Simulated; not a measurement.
**AgBiBrO: geometry relaxation (part 1 of 2)**

System: AgBiBrO (8 atoms in the cell).
Method: DFT with r2SCAN, PAW plane waves, no spin polarisation.

The structure is a generated one, with these elements put on the sites of a known structure type; it need not be a known phase. It belongs to a series of runs on one base structure; here: semilocal partner. Figures and captions count atoms from 1; the log counts them from 0 in places.

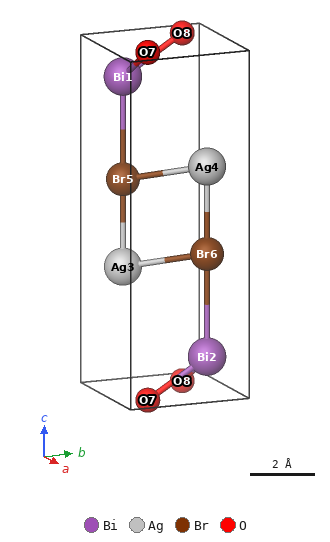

*The structure as given in the input (ball-and-stick view of the cell of the calculation, seen slightly off an axis; atoms are numbered from 1 in the order of the input).*

Input:
```yaml
crystal:
  lattice:
    - [4.03338, 0.0, 0.0]
    - [0.0, 4.03338, 0.0]
    - [0.0, 0.0, 11.215653]
  atoms:
    - { symbol: Bi, position: [0.25, 0.25, 0.8912] }
    - { symbol: Bi, position: [0.75, 0.75, 0.1088] }
    - { symbol: Ag, position: [0.25, 0.25, 0.3447] }
    - { symbol: Ag, position: [0.75, 0.75, 0.6553] }
    - { symbol: Br, position: [0.25, 0.25, 0.596] }
    - { symbol: Br, position: [0.75, 0.75, 0.404] }
    - { symbol: O, position: [0.75, 0.25, 0.0] }
    - { symbol: O, position: [0.25, 0.75, 0.0] }
  symmetry: { tolerance: 0.0003 }
kpoints:
  mp_grid: { grid: [8, 8, 3], shift: [0, 0, 0] }
magnetization:
  spin_polarized: false
scf:
  occupations: { method: fermi_dirac }
  lower_state_search: "off"
hamiltonian:
  pseudopotentials: { kind: paw }
  xc: r2scan
basis:
  ecutwfc: 500
  fft_grid_basis: typed
relax:
  max_steps: 80
  cell: { p_target: 0.0 }
output:
  forces: true
  stress: true
  eigenvalues: true
  bader: true
  populations: true
  elf: true
  write_potential: true
  volumetric_format: npy
  dos:
    e_range: [-12, 8]
    de: 0.05
    projected: { site_lists: { Ag: [Ag], Bi: [Bi], Br: [Br], O: [O] } }
  write_density: true
checkpoint:
  read: saved_state
```

Run on 2 threads of Intel Xeon @ 2.50GHz (Skylake/Cascade Lake), 16 GiB of memory available, shared host.

Launched with:
```bash
dft run input.yaml --threads 2 --pin off --max-ram 2560MiB --backend cpu --events-out ev --progress --plain --runs-dir out
```

What the program printed:
```
Engine: dft, x86_64-unknown-linux-gnu
Pseudopotentials: kind: paw
Pseudopotential: Bi, paw, valence charge 15, recommended cutoff 500 eV (meta_gga), Bi.paw
Pseudopotential: Ag, paw, valence charge 19, recommended cutoff 500 eV (meta_gga), Ag.paw
Pseudopotential: Br, paw, valence charge 7, recommended cutoff 500 eV (meta_gga), Br.paw
Pseudopotential: O, paw, valence charge 6, recommended cutoff 500 eV (meta_gga), O.paw
Functional definition: r2SCAN
  parameter k0 = 0.174
  parameter k1 = 0.065
  parameter a1 = 4.9479
  exchange = r2scan_x(k0 = k0, k1 = k1, a1 = a1)
  correlation = r2scan_c
Crystal: 8 atoms, lattice volume = 182.458 Å³
Basis set: ecut = 500 eV, 4657 PW (Γ), exchange–correlation on 120×120×360 points (64 copies of the dense FFT grid, shifted against one another)
Bands: 57, of which v1, the nominal top of the filled ones, is band 47 counted from 1 (46 counted from 0)
Symmetry: 16 space group operations
Space group: P4/nmm (ITA 129), of the structure as read, at distance tolerance 1.7e-3 Å
k-points: 30 of 192
Non-local potential: Bi, projectors of the file, l = 0: 2, l = 1: 2, l = 2: 2, l = 3: 2
Non-local potential: Ag, projectors of the file, l = 0: 3, l = 1: 2, l = 2: 2, l = 3: 1
Non-local potential: Br, projectors of the file, l = 0: 2, l = 1: 2, l = 2: 2
Non-local potential: O, projectors of the file, l = 0: 2, l = 1: 2, l = 2: 1
PAW form: soft (Blöchl's): semilocal exchange-correlation on the pseudo side does not see the compensation charge
PAW frozen core: Bi, regenerated for the run's functional (the file was generated under x = pbe(κ = 0.804, μ = 0.2195149727645171), c = pbe(β = 0.06672455060314922))
PAW frozen core: Ag, regenerated for the run's functional (the file was generated under x = pbe(κ = 0.804, μ = 0.2195149727645171), c = pbe(β = 0.06672455060314922))
PAW frozen core: Br, regenerated for the run's functional (the file was generated under x = pbe(κ = 0.804, μ = 0.2195149727645171), c = pbe(β = 0.06672455060314922))
PAW frozen core: O, regenerated for the run's functional (the file was generated under x = pbe(κ = 0.804, μ = 0.2195149727645171), c = pbe(β = 0.06672455060314922))
PAW one-centre angular grid: Bi, 590 points (default); XC on 160 Gauss nodes
PAW one-centre angular grid: Ag, 590 points (default); XC on 160 Gauss nodes
PAW one-centre angular grid: Br, 302 points (default); XC on 160 Gauss nodes
PAW one-centre angular grid: O, 302 points (default); XC on 160 Gauss nodes
Initial density: read from a saved state, or passed on in memory by an earlier SCF of this step, an earlier step, the calling program or the single point that the run made first
Initial wavefunctions: pseudopotential atomic-orbital guess
Functional: x = r2scan, c = r2scan; τ floored in thin density (d = 2e-4 eV/Å³)
iter 1 solved again at ethr=1.66e-6 eV; its pass at ethr=3.10e-3 eV (dr2=1.56e-3 eV) is discarded
SCF iter   1: F=-46751.206180 eV  HF=-46751.194996 eV  |F-HF|=1.12e-2  |Δ(HF+E_count)|=         —  Δρ=8.35e-4  dr2=1.63e-3  dr2_τ=1.37e-3  ethr=1.66e-6  ⟨swp⟩=3.2  Hψ=11366  notcnv=0
preconditioner: auto → Kerker (q_TF=auto, 2.443 Å⁻¹)  [metal: Δε(μ)=0.075 eV  Ē_g=9.792 eV  σ=0.100 eV  W_gap=0.18  n_scr=48 (ndim 8)  ℏωp=20.8 eV  f_vac=0.005  D(μ)=4.10/eV (n_scr^D=26)]
SCF iter   2: F=-46751.207756 eV  HF=-46751.207765 eV  |F-HF|=9.41e-6  |Δ(HF+E_count)|=   1.28e-2  Δρ=4.08e-4  dr2=4.46e-4  dr2_τ=6.10e-5  ethr=1.66e-6  ⟨swp⟩=2.0  Hψ=3296  notcnv=0
SCF iter   3: F=-46751.207815 eV  HF=-46751.207916 eV  |F-HF|=1.01e-4  |Δ(HF+E_count)|=   1.50e-4  Δρ=2.20e-4  dr2=2.51e-4  dr2_τ=1.18e-5  ethr=4.74e-7  ⟨swp⟩=2.5  Hψ=2389  notcnv=0
SCF iter   4: F=-46751.207906 eV  HF=-46751.207951 eV  |F-HF|=4.43e-5  |Δ(HF+E_count)|=   3.52e-5  Δρ=7.78e-5  dr2=6.63e-5  dr2_τ=1.80e-6  ethr=2.67e-7  ⟨swp⟩=3.0  Hψ=2933  notcnv=0
SCF iter   5: F=-46751.208007 eV  HF=-46751.208027 eV  |F-HF|=1.93e-5  |Δ(HF+E_count)|=   7.59e-5  Δρ=4.54e-5  dr2=2.39e-5  dr2_τ=5.34e-7  ethr=7.06e-8  ⟨swp⟩=1.8  Hψ=1754  notcnv=0
SCF iter   6: F=-46751.208021 eV  HF=-46751.208026 eV  |F-HF|=5.43e-6  |Δ(HF+E_count)|=   7.04e-7  Δρ=2.37e-5  dr2=6.50e-6  dr2_τ=5.51e-8  ethr=2.54e-8  ⟨swp⟩=2.0  Hψ=1751  notcnv=0
SCF iter   7: F=-46751.208025 eV  HF=-46751.208025 eV  |F-HF|=3.57e-7  |Δ(HF+E_count)|=   7.18e-7  Δρ=1.34e-5  dr2=8.77e-7  dr2_τ=2.10e-8  ethr=6.91e-9  ⟨swp⟩=1.9  Hψ=1748  notcnv=0
SCF iter   8: F=-46751.208025 eV  HF=-46751.208025 eV  |F-HF|=2.48e-8  |Δ(HF+E_count)|=   1.65e-7  Δρ=3.83e-6  dr2=8.90e-8  dr2_τ=1.24e-9  ethr=1.06e-10  ⟨swp⟩=10.2  Hψ=13385  notcnv=0
SCF 1 converged in 8 iterations: F = -46751.208025 eV  dr2 = 8.90e-8
  greatest PAW one-centre occupation: 1.002 electrons in one spin orbital (limit 2), on the Ag atom at site 3 (counted from 0), in its partial waves of l = 1
relax step   1: F+E_penalty+E_count = -46751.20802540 eV  Δ(F+E_penalty+E_count) = +0.000e0 eV  max|allowed force component| = 6.507e-1 eV/Å  Δτ_max = 0.0000 Å  P = -0.877 GPa  Ω = 182.458 Å³  (8 SCF iters, dr2 threshold 1.00e-7 eV, accepted)
Crystal: 8 atoms, lattice volume = 172.453 Å³
Basis set: ecut = 500 eV, 4361 PW (Γ), exchange–correlation on 120×120×360 points (64 copies of the dense FFT grid, shifted against one another)
Initial density: handed on by an earlier stage of this run
Initial wavefunctions: those handed on with the density
iter 1 solved again at ethr=2.22e-4 eV; its pass at ethr=3.10e-3 eV (dr2=2.08e-1 eV) is discarded
SCF iter   1: F=-46751.120612 eV  HF=-46750.186826 eV  |F-HF|=9.34e-1  |Δ(HF+E_count)|=         —  Δρ=8.08e-3  dr2=2.12e-1  dr2_τ=2.70e0  ethr=2.22e-4  ⟨swp⟩=2.1  Hψ=8756  notcnv=0
preconditioner: auto → Kerker (q_TF=auto, 2.466 Å⁻¹)  [metal: Δε(μ)=0.053 eV  Ē_g=14.904 eV  σ=0.100 eV  W_gap=0.13  n_scr=48 (ndim 8)  ℏωp=25.0 eV  f_vac=0.006  D(μ)=3.38/eV (n_scr^D=18)]
SCF iter   2: F=-46751.264501 eV  HF=-46751.317843 eV  |F-HF|=5.33e-2  |Δ(HF+E_count)|=    1.13e0  Δρ=3.58e-3  dr2=6.44e-2  dr2_τ=1.09e-3  ethr=2.22e-4  ⟨swp⟩=3.1  Hψ=3614  notcnv=0
SCF iter   3: F=-46751.288129 eV  HF=-46751.311462 eV  |F-HF|=2.33e-2  |Δ(HF+E_count)|=   6.38e-3  Δρ=1.44e-3  dr2=2.63e-2  dr2_τ=3.17e-4  ethr=6.86e-5  ⟨swp⟩=1.3  Hψ=2222  notcnv=0
SCF iter   4: F=-46751.300901 eV  HF=-46751.309478 eV  |F-HF|=8.58e-3  |Δ(HF+E_count)|=   1.98e-3  Δρ=8.54e-4  dr2=9.80e-3  dr2_τ=5.06e-5  ethr=2.80e-5  ⟨swp⟩=1.0  Hψ=1827  notcnv=0
SCF iter   5: F=-46751.305373 eV  HF=-46751.308510 eV  |F-HF|=3.14e-3  |Δ(HF+E_count)|=   9.68e-4  Δρ=9.86e-4  dr2=3.59e-3  dr2_τ=2.15e-4  ethr=1.04e-5  ⟨swp⟩=2.2  Hψ=2495  notcnv=0
SCF iter   6: F=-46751.307829 eV  HF=-46751.308136 eV  |F-HF|=3.07e-4  |Δ(HF+E_count)|=   3.74e-4  Δρ=3.65e-4  dr2=4.91e-4  dr2_τ=1.15e-5  ethr=3.81e-6  ⟨swp⟩=1.9  Hψ=2218  notcnv=0
SCF iter   7: F=-46751.308168 eV  HF=-46751.308181 eV  |F-HF|=1.33e-5  |Δ(HF+E_count)|=   4.50e-5  Δρ=8.59e-5  dr2=3.44e-5  dr2_τ=7.85e-7  ethr=5.22e-7  ⟨swp⟩=2.2  Hψ=2526  notcnv=0  defer=1
SCF iter   8: F=-46751.308178 eV  HF=-46751.308181 eV  |F-HF|=2.93e-6  |Δ(HF+E_count)|=   2.78e-8  Δρ=4.13e-5  dr2=7.50e-6  dr2_τ=1.93e-7  ethr=3.66e-8  ⟨swp⟩=2.0  Hψ=2180  notcnv=0  defer=1
SCF iter   9: F=-46751.308181 eV  HF=-46751.308181 eV  |F-HF|=5.93e-7  |Δ(HF+E_count)|=   2.78e-7  Δρ=2.10e-5  dr2=1.35e-6  dr2_τ=2.36e-8  ethr=7.98e-9  ⟨swp⟩=2.5  Hψ=2646  notcnv=0  defer=1
SCF iter  10: F=-46751.308181 eV  HF=-46751.308181 eV  |F-HF|=2.07e-7  |Δ(HF+E_count)|=   3.17e-8  Δρ=1.00e-5  dr2=3.11e-7  dr2_τ=1.17e-8  ethr=8.51e-10  ⟨swp⟩=15.3  Hψ=14714  notcnv=0
SCF 2 converged in 10 iterations: F = -46751.308181 eV  dr2 = 3.11e-7
[... from here on the iterations of each SCF are left out, up to the last one ...]
relax step   2: F+E_penalty+E_count = -46751.30818113 eV  Δ(F+E_penalty+E_count) = -1.002e-1 eV  max|allowed force component| = 7.456e-1 eV/Å  Δτ_max = 0.1426 Å  P = +1.097 GPa  Ω = 172.453 Å³  energy of the carried Pulay correction = +3.105e-3 eV  (10 SCF iters, dr2 threshold 8.00e-7 eV, accepted)
Crystal: 8 atoms, lattice volume = 176.600 Å³
Basis set: ecut = 500 eV, 4449 PW (Γ), exchange–correlation on 120×120×360 points (64 copies of the dense FFT grid, shifted against one another)
preconditioner: auto → Kerker (q_TF=auto, 2.456 Å⁻¹)  [metal: Δε(μ)=0.063 eV  Ē_g=10.091 eV  σ=0.100 eV  W_gap=0.15  n_scr=48 (ndim 8)  ℏωp=21.2 eV  f_vac=0.007  D(μ)=3.80/eV (n_scr^D=26)]
SCF 3 converged in 10 iterations: F = -46751.464735 eV  dr2 = 3.43e-7
relax step   3: F+E_penalty+E_count = -46751.46473520 eV  Δ(F+E_penalty+E_count) = -1.566e-1 eV  max|allowed force component| = 2.048e-1 eV/Å  Δτ_max = 0.0660 Å  P = +0.227 GPa  Ω = 176.600 Å³  energy of the carried Pulay correction = +1.797e-3 eV  (10 SCF iters, dr2 threshold 8.00e-7 eV, accepted)
Crystal: 8 atoms, lattice volume = 171.653 Å³
Basis set: ecut = 500 eV, 4315 PW (Γ), exchange–correlation on 120×120×360 points (64 copies of the dense FFT grid, shifted against one another)
preconditioner: auto → Kerker (q_TF=auto, 2.468 Å⁻¹)  [metal: Δε(μ)=0.061 eV  Ē_g=14.898 eV  σ=0.100 eV  W_gap=0.15  n_scr=48 (ndim 8)  ℏωp=25.0 eV  f_vac=0.003  D(μ)=3.01/eV (n_scr^D=18)]
SCF 4 converged in 11 iterations: F = -46751.596989 eV  dr2 = 8.45e-8
relax step   4: F+E_penalty+E_count = -46751.59698909 eV  Δ(F+E_penalty+E_count) = -1.323e-1 eV  max|allowed force component| = 2.686e-1 eV/Å  Δτ_max = 0.1953 Å  P = +0.006 GPa  Ω = 171.653 Å³  energy of the carried Pulay correction = +3.361e-3 eV  (11 SCF iters, dr2 threshold 8.00e-7 eV, accepted)
Crystal: 8 atoms, lattice volume = 173.647 Å³
Basis set: ecut = 500 eV, 4365 PW (Γ), exchange–correlation on 120×120×360 points (64 copies of the dense FFT grid, shifted against one another)
preconditioner: auto → LDOS  [metal: Δε(μ)=0.090 eV  Ē_g=14.976 eV  σ=0.100 eV  W_gap=0.21  n_scr=48 (ndim 8)  ℏωp=24.9 eV  f_vac=0.021  D(μ)=2.80/eV (n_scr^D=10)  β→1.0]
SCF 5 converged in 9 iterations: F = -46751.688462 eV  dr2 = 1.80e-7
relax step   5: F+E_penalty+E_count = -46751.68846216 eV  Δ(F+E_penalty+E_count) = -9.147e-2 eV  max|allowed force component| = 2.227e-1 eV/Å  Δτ_max = 0.1830 Å  P = +0.444 GPa  Ω = 173.647 Å³  energy of the carried Pulay correction = +2.726e-3 eV  (9 SCF iters, dr2 threshold 8.00e-7 eV, accepted)
Crystal: 8 atoms, lattice volume = 176.162 Å³
Basis set: ecut = 500 eV, 4493 PW (Γ), exchange–correlation on 120×120×360 points (64 copies of the dense FFT grid, shifted against one another)
preconditioner: auto → LDOS  [metal: Δε(μ)=0.010 eV  Ē_g=14.983 eV  σ=0.100 eV  W_gap=0.03  n_scr=48 (ndim 8)  ℏωp=24.7 eV  f_vac=0.046  D(μ)=2.79/eV (n_scr^D=10)  β→1.0]
SCF 6 converged in 9 iterations: F = -46751.699005 eV  dr2 = 1.04e-7
relax step   6: F+E_penalty+E_count = -46751.69900466 eV  Δ(F+E_penalty+E_count) = -1.054e-2 eV  max|allowed force component| = 5.791e-2 eV/Å  Δτ_max = 0.0784 Å  P = -0.089 GPa  Ω = 176.162 Å³  energy of the carried Pulay correction = +1.934e-3 eV  (9 SCF iters, dr2 threshold 8.00e-7 eV, accepted)
Crystal: 8 atoms, lattice volume = 174.350 Å³
Basis set: ecut = 500 eV, 4429 PW (Γ), exchange–correlation on 120×120×360 points (64 copies of the dense FFT grid, shifted against one another)
preconditioner: auto → LDOS  [metal: Δε(μ)=0.045 eV  Ē_g=15.049 eV  σ=0.100 eV  W_gap=0.11  n_scr=48 (ndim 8)  ℏωp=24.8 eV  f_vac=0.043  D(μ)=2.61/eV (n_scr^D=6)  β→1.0]
SCF 7 converged in 8 iterations: F = -46751.699800 eV  dr2 = 1.46e-7
  Residual-converged pass: ⟨swp⟩=1.0  Hψ=1831  notcnv=0  max |occ|·‖R‖ = 7.1e-9 eV (tolerance 1.0e-8 eV)  dr2=1.46e-7  dr2_τ=2.94e-9  dr2_onsite=4.36e-9  max |Δocc| = 2.7e-10
relax step   7: F+E_penalty+E_count = -46751.69979963 eV  Δ(F+E_penalty+E_count) = -7.950e-4 eV  max|allowed force component| = 7.035e-2 eV/Å  Δτ_max = 0.0522 Å  P = +0.020 GPa  Ω = 174.350 Å³  energy of the carried Pulay correction = +2.503e-3 eV  (8 SCF iters, dr2 threshold 2.10e-7 eV, accepted)
Crystal: 8 atoms, lattice volume = 175.002 Å³
Basis set: ecut = 500 eV, 4445 PW (Γ), exchange–correlation on 120×120×360 points (64 copies of the dense FFT grid, shifted against one another)
preconditioner: auto → LDOS  [metal: Δε(μ)=0.015 eV  Ē_g=15.038 eV  σ=0.100 eV  W_gap=0.04  n_scr=48 (ndim 8)  ℏωp=24.8 eV  f_vac=0.046  D(μ)=2.82/eV (n_scr^D=10)  β→1.0]
SCF 8 converged in 7 iterations: F = -46751.702261 eV  dr2 = 7.03e-8
relax step   8: F+E_penalty+E_count = -46751.70226124 eV  Δ(F+E_penalty+E_count) = -2.462e-3 eV  max|allowed force component| = 2.425e-2 eV/Å  Δτ_max = 0.0159 Å  P = +0.076 GPa  Ω = 175.002 Å³  energy of the carried Pulay correction = +2.297e-3 eV  (7 SCF iters, dr2 threshold 3.09e-7 eV, accepted)
Crystal: 8 atoms, lattice volume = 175.518 Å³
Basis set: ecut = 500 eV, 4453 PW (Γ), exchange–correlation on 120×120×360 points (64 copies of the dense FFT grid, shifted against one another)
preconditioner: auto → LDOS  [metal: Δε(μ)=0.027 eV  Ē_g=15.020 eV  σ=0.100 eV  W_gap=0.07  n_scr=48 (ndim 8)  ℏωp=24.8 eV  f_vac=0.046  D(μ)=2.81/eV (n_scr^D=10)  β→1.0]
SCF 9 converged in 7 iterations: F = -46751.702136 eV  dr2 = 1.51e-8
relax step   9: F+E_penalty+E_count = -46751.70213620 eV  Δ(F+E_penalty+E_count) = +1.250e-4 eV  max|allowed force component| = 2.733e-2 eV/Å  Δτ_max = 0.0035 Å  P = -0.071 GPa  Ω = 175.518 Å³  energy of the carried Pulay correction = +2.136e-3 eV  (7 SCF iters, dr2 threshold 5.52e-8 eV, accepted)
Crystal: 8 atoms, lattice volume = 175.221 Å³
preconditioner: auto → LDOS  [metal: Δε(μ)=0.004 eV  Ē_g=15.026 eV  σ=0.100 eV  W_gap=0.01  n_scr=48 (ndim 8)  ℏωp=24.8 eV  f_vac=0.045  D(μ)=2.80/eV (n_scr^D=10)  β→1.0]
SCF 10 converged in 7 iterations: F = -46751.702384 eV  dr2 = 1.70e-8
relax step  10: F+E_penalty+E_count = -46751.70238391 eV  Δ(F+E_penalty+E_count) = -2.477e-4 eV  max|allowed force component| = 5.149e-4 eV/Å  Δτ_max = 0.0020 Å  P = +0.001 GPa  Ω = 175.221 Å³  energy of the carried Pulay correction = +2.229e-3 eV  (7 SCF iters, dr2 threshold 4.67e-8 eV, accepted)
Initial wavefunctions: pseudopotential atomic-orbital guess (no wavefunctions were taken with the density)
iter 1 solved again at ethr=3.11e-7 eV; its pass at ethr=3.10e-3 eV (dr2=2.93e-4 eV) is discarded
SCF iter   1: F=-46751.702220 eV  HF=-46751.699662 eV  |F-HF|=2.56e-3  |Δ(HF+E_count)|=         —  Δρ=4.79e-4  dr2=1.56e-5  dr2_τ=8.48e-5  ethr=3.11e-7  ⟨swp⟩=4.0  Hψ=12146  notcnv=0
preconditioner: auto → LDOS  [metal: Δε(μ)=0.008 eV  Ē_g=15.026 eV  σ=0.100 eV  W_gap=0.02  n_scr=48 (ndim 8)  ℏωp=24.8 eV  f_vac=0.046  D(μ)=2.80/eV (n_scr^D=10)  β→1.0]
SCF iter   2: F=-46751.702239 eV  HF=-46751.702240 eV  |F-HF|=4.74e-7  |Δ(HF+E_count)|=   2.58e-3  Δρ=2.70e-5  dr2=9.38e-7  dr2_τ=8.17e-8  ethr=1.66e-8  ⟨swp⟩=2.2  Hψ=3217  notcnv=0
SCF iter   3: F=-46751.702427 eV  HF=-46751.702427 eV  |F-HF|=3.24e-7  |Δ(HF+E_count)|=   1.87e-4  Δρ=1.67e-5  dr2=4.02e-7  dr2_τ=3.21e-8  ethr=9.98e-10  ⟨swp⟩=2.0  Hψ=3129  notcnv=0
SCF iter   4: F=-46751.702427 eV  HF=-46751.702427 eV  |F-HF|=9.06e-9  |Δ(HF+E_count)|=   9.55e-8  Δρ=2.59e-6  dr2=1.43e-8  dr2_τ=2.14e-9  ethr=4.28e-10  ⟨swp⟩=2.0  Hψ=3086  notcnv=0
SCF iter   5: F=-46751.702427 eV  HF=-46751.702427 eV  |F-HF|=1.31e-9  |Δ(HF+E_count)|=   1.08e-9  Δρ=6.63e-7  dr2=2.28e-9  dr2_τ=8.28e-11  ethr=1.52e-11  ⟨swp⟩=2.0  Hψ=2880  notcnv=0
SCF iter   6: F=-46751.702427 eV  HF=-46751.702427 eV  |F-HF|=4.15e-10  |Δ(HF+E_count)|=  2.98e-10  Δρ=4.36e-7  dr2=7.39e-10  dr2_τ=2.14e-11  ethr=2.42e-12  ⟨swp⟩=2.0  Hψ=2825  notcnv=0
SCF iter   7: F=-46751.702427 eV  HF=-46751.702427 eV  |F-HF|=4.37e-11  |Δ(HF+E_count)|=  2.62e-10  Δρ=1.49e-7  dr2=1.20e-10  dr2_τ=3.37e-12  ethr=1.00e-12  ⟨swp⟩=2.4  Hψ=2719  notcnv=0
SCF iter   8: F=-46751.702427 eV  HF=-46751.702427 eV  |F-HF|=2.18e-11  |Δ(HF+E_count)|=  2.91e-11  Δρ=4.75e-8  dr2=6.43e-12  dr2_τ=3.45e-13  ethr=1.00e-12  ⟨swp⟩=7.6  Hψ=8515  notcnv=0
SCF 11 converged in 8 iterations: F = -46751.702427 eV  dr2 = 6.43e-12
relax step  11: F+E_penalty+E_count = -46751.70242705 eV  Δ(F+E_penalty+E_count) = -4.313e-5 eV  max|allowed force component| = 1.657e-3 eV/Å  Δτ_max = 0.0000 Å  P = +0.010 GPa  Ω = 175.221 Å³  stress off target by 4.30e-2 GPa  SCF on the basis re-selected at this cell (its energy is not comparable with the rows above)  (8 SCF iters)
```

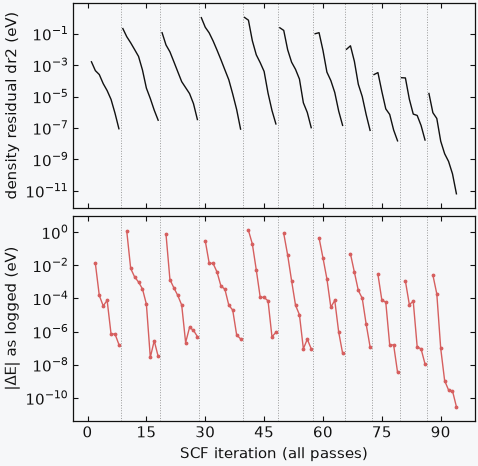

*Convergence of the self-consistent field: density residual dr2 and size of the energy change against the SCF iteration. The dotted lines part the SCF passes of the relaxation: geometry steps, rejected trials and re-solves on a re-selected basis.*

The 11 passes take 7 to 11 iterations each, 94 in all.

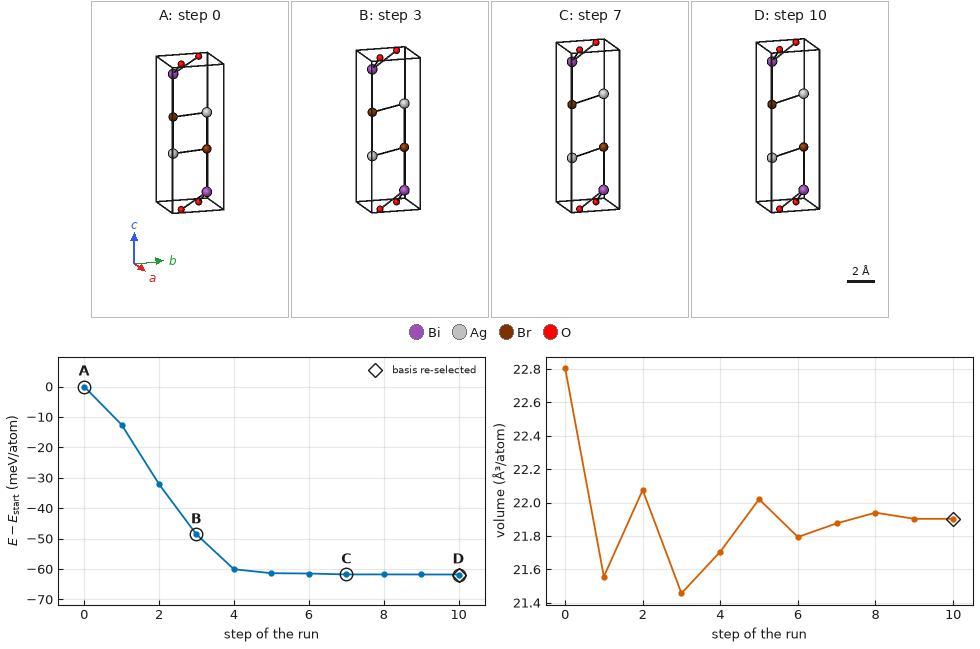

*Frames of the relaxation (ball-and-stick view of the cell of the calculation, seen slightly off an axis) above the curves, on which the letters mark them (the first geometry is step 0 here and step 1 in the log).*

Timing: the run behind this (8 atoms in its input) needed 4.4 min (wall time) on 2 threads of Intel Xeon Platinum 8259CL (Skylake/Cascade Lake). The machine was shared, so the time is rough. The program was a development build.
